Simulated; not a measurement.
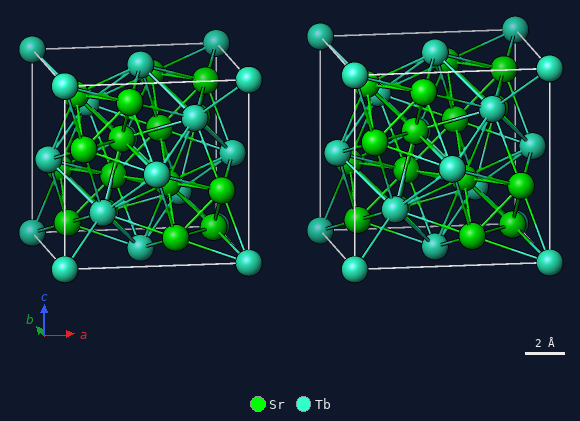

Two geometries of solid Sr2Tb (a generated structure, set up in Fd-3m), drawn at one scale. One is the start of a relaxation, the other its converged end. A ball-and-stick model of the conventional cell (4 times the calculation's cell), seen slightly off an axis. Lengths and directions refer to the drawn axes.

Theory: DFT PBE, scalar-relativistic, plane waves, PAW; 4f electrons in the core of a trivalent norm-conserving potential. Set-up: plane-wave cutoff 690 eV; k-point mesh 8 × 8 × 8; occupations gaussian; smearing width 0.1 eV; no spin polarisation; cell and atoms relaxed; force threshold 0.01 eV/Å; at most 80 steps.

Question: Which one is relaxed?

Answer: The right one is the relaxed one. The atoms keep their places relative to the cell (all moves are under 0.005 Å). The volume changes by +18.9 %, with a = b = c 9.749 → 10.327 Å (+5.9 %). Among the contacts that change: Tb–Tb 4.221 → 4.472 Å, Sr–Tb 4.042 → 4.281 Å, Sr–Sr 3.447 → 3.651 Å. The space group stays Fd-3m (No. 227). After 4 accepted moves (6 points after the start) the energy has fallen by 0.444 eV per cell of the calculation. All forces vanish by symmetry, so only the cell relaxes. Pressure: 3.69 GPa at the start and 0.00 GPa at the end. At 2 points the geometry stayed and the basis and grid were re-selected for the new cell (energy shift of 4.5 meV per cell of the calculation at most each time).

Run time: the PBE cell relaxation behind this (6 atoms in its input) took 5.9 min of wall time on one thread of Intel Xeon at 2.7 GHz, with a peak memory of 0.92 GiB. The command was `dft run input.yaml --threads 1 --pin off --max-ram 2560MiB --backend cpu --events-out ev --progress --plain --runs-dir out`. The host was shared, and the program was a development build.
